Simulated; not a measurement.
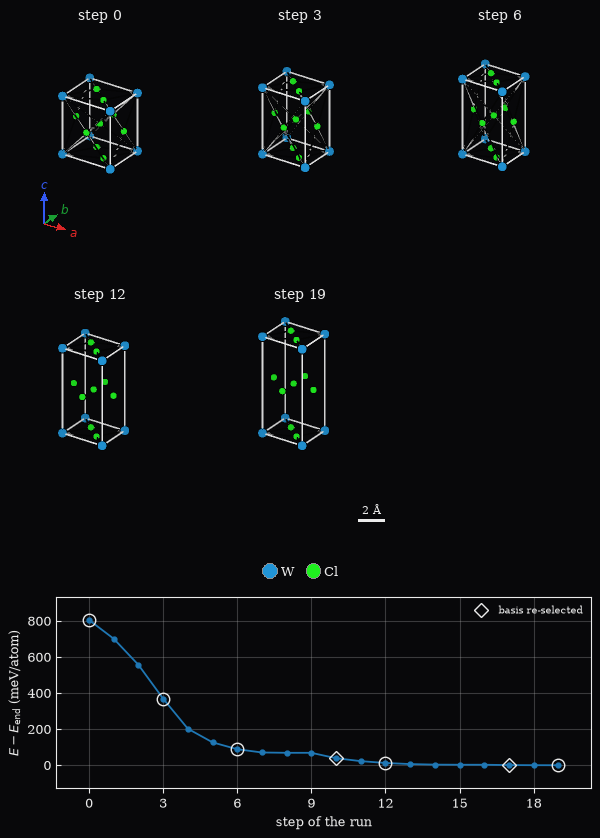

Frames of a relaxation of solid WCl$_{5}$ (a generated structure, set up in P6/mmm), marked on the history of the run. Style: ball-and-stick. Shown: the cell of the calculation, slightly off an axis.

Computed with DFT PBE, scalar-relativistic, plane waves, PAW. Settings: plane-wave cutoff 420 eV; k-point mesh 6 × 6 × 8; occupations gaussian; smearing width 0.1 eV; collinear spin; cell and atoms relaxed; force threshold 0.01 eV/Å; at most 80 steps.

Question: What happens along the run?

Answer: The run was cut off at its time limit before the relaxation converged, so the last structure is only a point on the way. The atoms keep their places relative to the cell (all moves are under 0.005 Å). The volume changes by +14.9 %, with a = b 5.977 → 4.969 Å (−16.9 %), c 4.731 → 7.864 Å (+66.2 %). Among the contacts that change: Cl–W 3.811 → 4.651 Å, Cl–W 3.451 → 2.869 Å, Cl–Cl 2.988 → 2.484 Å. The space group stays P6/mmm (No. 191). The energy falls by 806 meV per atom in 17 accepted moves (19 points after the start). All forces vanish by symmetry, so only the cell relaxes. The pressure goes from −0.58 to 0.01 GPa. The SCF was repeated twice at an unchanged geometry on a basis and grid sized afresh for the cell, which shifted the energy by 30.0 meV per atom at most. Cost: 15 min on 1 thread of Intel(R) Xeon(R) Processor @ 2.50GHz (Skylake/Cascade Lake), on a shared host, peak memory 0.64 GiB. From step 0 to 3: volume −8.5 %, energy −436 meV per atom. From step 3 to 6: volume −1.6 %, energy −280 meV per atom. From step 6 to 12: volume +12.2 %, energy −76.3 meV per atom. From step 12 to 19: volume +13.7 %, energy −12.5 meV per atom.

| step | E − E(0), meV/atom | pressure, GPa | volume, Å³/atom | note |
| --- | --- | --- | --- | --- |
| 0 | 0.00 | -0.58 | 24.394 |  |
| 1 | -104.04 | -1.33 | 24.016 |  |
| 2 | -248.86 | -1.54 | 23.290 |  |
| 3 | -436.33 | -1.05 | 22.318 |  |
| 4 | -602.96 | 1.18 | 21.321 |  |
| 5 | -678.66 | 2.32 | 21.247 |  |
| 6 | -716.78 | 1.26 | 21.970 |  |
| 7 | -734.87 | 0.27 | 22.713 |  |
| 8 | -736.59 | 0.15 | 22.918 |  |
| 9 | -736.62 | -0.01 | 22.976 |  |
| 10 | -766.66 | 1.36 | 22.976 | same geometry, new basis |
| 11 | -782.80 | 0.90 | 23.799 |  |
| 12 | -793.06 | 0.52 | 24.654 |  |
| 13 | -799.04 | 0.29 | 25.476 |  |
| 14 | -802.13 | 0.12 | 26.315 |  |
| 15 | -802.80 | 0.02 | 26.833 |  |
| 16 | -802.83 | 0.00 | 26.977 |  |
| 17 | -804.67 | 0.10 | 26.977 | same geometry, new basis |
| 18 | -805.28 | 0.05 | 27.498 |  |
| 19 | -805.51 | 0.01 | 28.026 |  |
